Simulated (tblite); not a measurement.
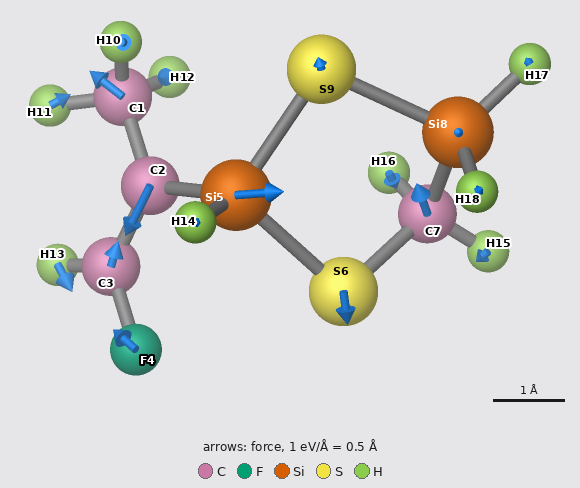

Starting geometry of C$_{4}$H$_{9}$FS$_{2}$Si$_{2}$ with the computed forces as blue arrows. Style: ball-and-stick. Shown at a tilt.

Theory: GFN2-xTB geometry optimisation, gas phase (tblite 0.8.0). 

> Is this structure relaxed? If not, where do the atoms go?

It isn't relaxed: the largest force vector, on C2, is 1.74 eV/Å. The final displacements have little in common with the starting forces (cosine between the two patterns 0.08). The largest move after the best rigid fit is that of H13, 1.28 Å. Largest moves by element: H 1.28 Å, F 1.26 Å, S 1.14 Å, C 0.89 Å, Si 0.60 Å. Near-neighbour distances that change, for instance: S6–Si8 2.844 → 3.147 Å, C2–Si5 1.831 → 1.882 Å, C1–C2 1.468 → 1.496 Å, C1–H11 1.111 → 1.087 Å. Bond angles that change, for instance: S6–C7–Si8 99.2° → 114.7°, F4–C3–H13 120.3° → 111.5°, H15–C7–H16 115.6° → 107.6°. Groups turn about C2–Si5 by about 50°, S6–C7 by about 45°, Si5–S6 by about 40°. The energy falls by 0.614 eV in 146 geometry steps.

The GFN2-xTB geometry optimisation behind this (18 atoms in its input) took 1.5 s on one thread of Arm Neoverse V2, with a peak memory of 0.18 GiB. The host was shared with other jobs.
